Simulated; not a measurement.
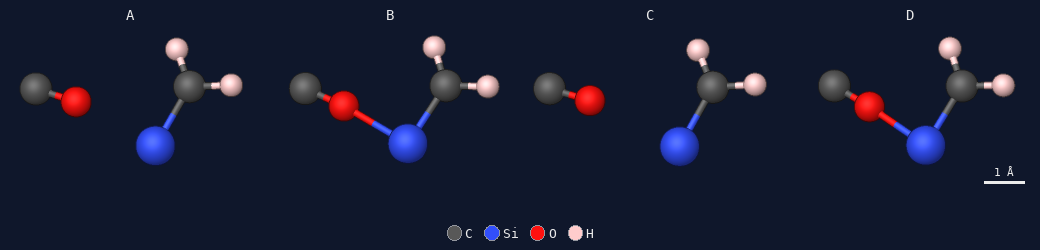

4 geometries from one relaxation of C₂H₂OSi, in shuffled order. Style: ball-and-stick. Shown at a tilt.



These are results of RKS PBE-D4/def2-SVP, not measurements. Settings: force threshold 0.03 eV/Å; at most 250 steps.

### Put them in the order of the run, from the start to the converged end.

D, B, A, C. They are steps 0, 2, 5, 14, at +45.0 kJ/mol, +18.2 kJ/mol, +1.98 kJ/mol relative to the last. The energy falls by 45.0 kJ/mol in 12 accepted moves (14 points after the start). Largest force component: 2.5 eV/Å at the start, 0.0039 eV/Å at the end. The line search rejected the trial steps at points 4, 13 of the run, counted from 0. The atom that moves furthest after the best rigid fit is a C atom (0.65 Å). Largest moves by element: C 0.65 Å, O 0.56 Å, Si 0.37 Å, H 0.31 Å. Near-neighbour distances that change, for instance: O–Si 1.902 → 2.788 Å, C–Si 1.766 → 1.730 Å, C–H 1.090 → 1.111 Å, C–O 1.133 → 1.144 Å. Bonds break: O–Si (1.90 → 2.79 Å). Cost: 9.5 s on 2 threads of Intel Xeon 6975P-C, on a shared host.
